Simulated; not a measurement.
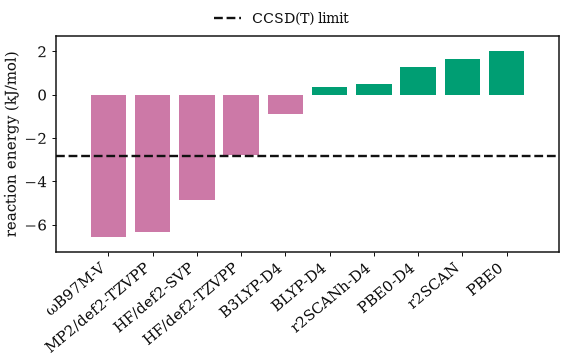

Electronic reaction energy of B₂H₃Br (BBBr) + C₂H₄F₂O (COC(F)F) → C₂H₅BF₂O (BCOC(F)F) + BH₂Br (BBr) (SMILES in brackets) at several levels (functionals in def2-TZVPP unless a basis is named), isolated molecules at PBE0-D4 triple-zeta geometries, minima by their frequencies, no zero-point or thermal terms. The line is frozen-core CCSD(T) at the basis limit (MP2 extrapolated from triple and quadruple zeta, plus CCSD(T) less MP2 in a smaller set). No dispersion term is added to r2SCAN and PBE0. The distance of MP2/def2-TZVPP and HF/def2-SVP to the limit includes basis error.

What range do the values span, the line included?

From −6.6 kJ/mol (ωB97M-V) to 2.0 kJ/mol (PBE0).

Give the values.

| level | kJ/mol | less CCSD(T) limit |
| --- | --- | --- |
| ωB97M-V | −6.6 | −3.8 |
| MP2/def2-TZVPP | −6.3 | −3.5 |
| HF/def2-SVP | −4.9 | −2.1 |
| HF/def2-TZVPP | −2.8 | 0.0 |
| B3LYP-D4 | −0.9 | 1.9 |
| BLYP-D4 | 0.4 | 3.2 |
| r2SCANh-D4 | 0.5 | 3.3 |
| PBE0-D4 | 1.3 | 4.1 |
| r2SCAN | 1.7 | 4.5 |
| PBE0 | 2.0 | 4.8 |
| CCSD(T) limit | −2.8 | 0.0 |

Note: no scalar relativity up to krypton; outer-core shells are correlated without core-valence functions, which makes the correlated values less sure; one conformer of each flexible molecule.
